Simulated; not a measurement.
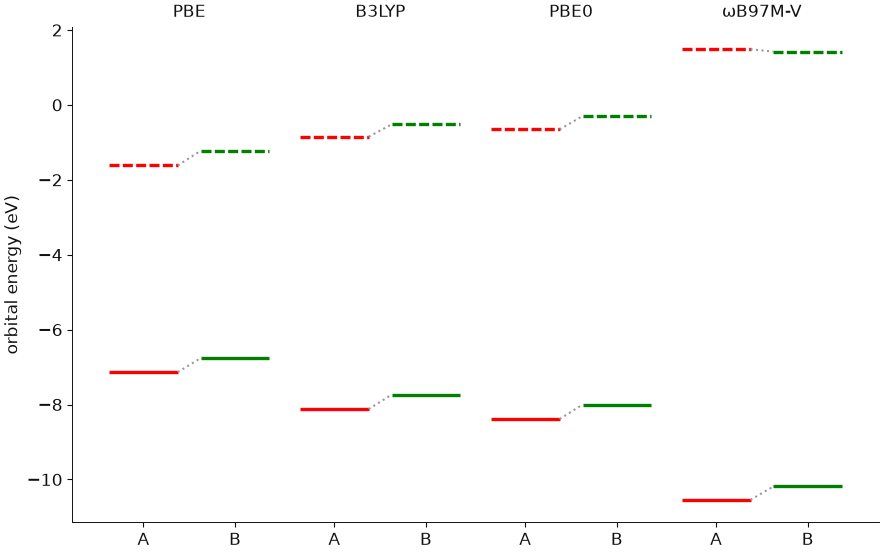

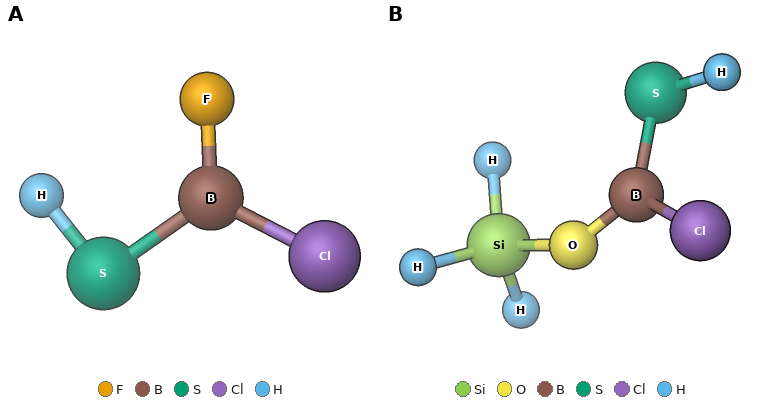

One change: A, BHSClF (SMILES FB(S)Cl), becomes B, BSiH₄SOCl (SMILES [SiH3]OB(S)Cl). F on B is replaced by SiH₃O (bound through O). HOMO (solid) and LUMO (dashed) computed in def2-TZVPP at PBE0-D4/def2-TZVP geometries, both minima by their frequencies, gas phase. Empty levels above zero depend strongly on the basis.

Question: What does the change do to HOMO and LUMO?

Answer: PBE: the HOMO rises by 0.38 eV, the LUMO rises by 0.39 eV, and the separation goes from 5.52 to 5.53 eV. B3LYP: the HOMO rises by 0.38 eV, the LUMO rises by 0.33 eV, and the separation goes from 7.27 to 7.22 eV. PBE0: the HOMO rises by 0.39 eV, the LUMO rises by 0.36 eV, and the separation goes from 7.73 to 7.70 eV. ωB97M-V: the HOMO rises by 0.36 eV, the LUMO falls by 0.06 eV, and the separation goes from 12.03 to 11.61 eV.

Question: Do the functionals agree on the effect?

Answer: Not on every direction; the HOMO shift lies between 0.36 and 0.39 eV and the LUMO shift between −0.06 and 0.39 eV, while the separations themselves differ by up to 6.5 eV between functionals.

Known limits of this run: one conformer of each flexible molecule.
